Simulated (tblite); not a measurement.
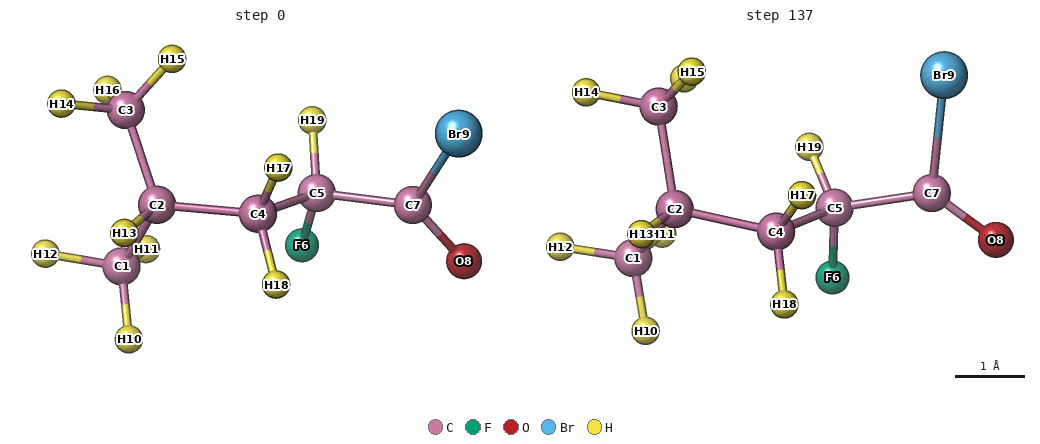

The structure of C6H10BrFO before (left) and after (right) a relaxation, at one scale.

A ball-and-stick model, seen at a tilt.

Method: GFN2-xTB geometry optimisation, gas phase in tblite. 

Describe what moved and what it gained.

Br9 moves most after the best rigid fit: 1.17 Å. Largest moves by element: Br 1.17 Å, H 0.89 Å, F 0.53 Å, O 0.49 Å, C 0.26 Å. Among the contacts that change: C7–O8 1.243 → 1.175 Å, C2–C3 1.476 → 1.527 Å, C1–H12 1.136 → 1.087 Å, C2–H13 1.143 → 1.096 Å. Among the angles between lasting bonds that change: C5–C7–Br9 119.9° → 109.9°, C5–C7–O8 121.3° → 130.4°, C2–C1–H12 104.2° → 110.1°. Groups turn about C2–C3 by about 30°, C4–C5 by about 30°. Over 137 geometry steps the energy falls by 71.3 kJ/mol.
